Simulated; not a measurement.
# HfPbO3: from a guess to a relaxed structure

Where does this trial cell of HfPbO3 go when cell and atoms are let free?

Program: an electronic-structure code. Level of theory: DFT PBE, scalar-relativistic, plane waves, PAW. These are calculated values, not measurements.

2 further runs of the same task are left out: 1 that didn't finish, 1 set aside as unsound or not needed.

### 1 The system as given

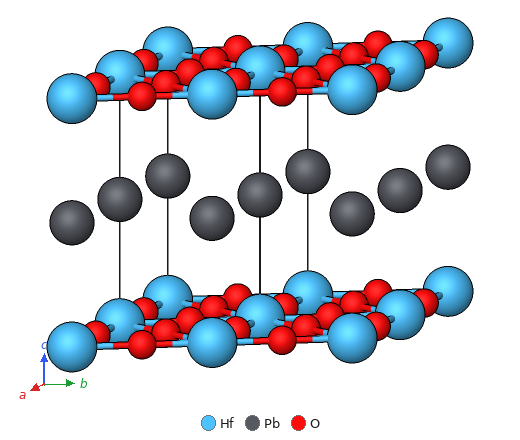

Start, viewed slightly off an axis; hafnium blue, lead dark grey, oxygen red. 2×2×1 cells are drawn. Atoms on the faces are drawn again on the opposite ones.

As a file:

```xyz
5
Lattice="3.7809 0.0000 0.0000 -1.8905 3.2744 0.0000 0.0000 0.0000 6.6949" Properties=species:S:1:pos:R:3 pbc="T T T"
Hf    0.0000    0.0000    0.0000
Pb    0.0000    0.0000    3.3475
O     1.8905    0.0000    0.0000
O    -0.9452    1.6372    0.0000
O     0.9452    1.6372    0.0000
```

A structure generator made this guess: random cell by space group and Wyckoff sites (P6/mmm, No. 191). Lengths come from tabulated atomic sizes and are only a guess.

### 2 The guess as it stands, on a coarse mesh

The input, input.yaml:

```yaml
crystal:
  lattice:
    - [3.78090146, 0.0, 0.0]
    - [-1.89045073, 3.27435672, 0.0]
    - [0.0, 0.0, 6.69493765]
  atoms:
    - { symbol: Hf, position: [0.0, 0.0, 0.0] }
    - { symbol: Pb, position: [0.0, 0.0, 0.5] }
    - { symbol: O, position: [0.5, 0.0, 0.0] }
    - { symbol: O, position: [0.0, 0.5, 0.0] }
    - { symbol: O, position: [0.5, 0.5, 0.0] }
basis:
  ecutwfc: 420
kpoints:
  mp_grid: { grid: [6, 6, 4] }
hamiltonian:
  xc: pbe
scf:
  occupations: { method: gaussian, width: 0.1 }
  lower_state_search: "off"
output:
  forces: true
  stress: true
  eigenvalues: true
```

Started as:

```bash
$ dft run input.yaml --threads 1 --pin off --max-ram 2560MiB --backend cpu --events-out ev --progress --plain --runs-dir out
```

Log, cut to the lines that bear on the results:

```text
Warning: RAYON_NUM_THREADS=1 ignored (pool sized by the plan → 1); use --threads N
[...]
Pseudopotentials: kind: paw
Pseudopotential: Hf, paw, valence charge 26, recommended cutoff 420 eV (normal), Hf.paw
Pseudopotential: Pb, paw, valence charge 14, recommended cutoff 420 eV (normal), Pb.paw
Pseudopotential: O, paw, valence charge 6, recommended cutoff 420 eV (normal), O.paw
Functional definition: PBE
[...]
Crystal: 5 atoms, lattice volume = 82.883 Å³
Basis set: ecut = 420 eV, 1607 PW (Γ), exchange–correlation on 54×54×90 points (8 copies of the dense FFT grid, shifted against one another)
Bands: 35, of which v1, the nominal top of the filled ones, is band 29 counted from 1 (28 counted from 0)
Symmetry: 24 space group operations
[...]
SCF converged after 11 iterations
Free energy (F): -29322.818854 eV
[...]
E sigma→0 (E₀):  -29322.811382 eV
Entropy (-TS):   -0.014945 eV (-2.989 meV/atom)
Fermi energy:    10.437067 eV
[...]
--- Forces (eV/Å), atoms counted from 1 ---
  atom   1  Hf     0.00000000     0.00000000     0.00000000
  atom   2  Pb    -0.00000000    -0.00000000     0.00000000
  atom   3  O      0.00000000     0.00000000     0.00000000
  atom   4  O      0.00000000     0.00000000     0.00000000
  atom   5  O     -0.00000000     0.00000000     0.00000000
[...]
--- Stress (GPa, compression-positive) ---
       73.966885       0.000000       0.000000
        0.000000      73.966885       0.000000
        0.000000       0.000000      -1.950960
  P = ⅓ Tr σ = 48.6609 GPa (486.609 kbar)
--- Band table (eV; the first three rows and the last of 21) ---
[...]
```

It took 6.6 s on 1 thread of Intel Xeon at 2.70GHz, shared host; peak memory 0.41 GiB.

From the probe: pressure 48.7 GPa, largest force 0.00 eV/Å, gap on this mesh none (metal). A guess like this is first relaxed loosely on the coarse mesh.

[end of part 1 of 3]
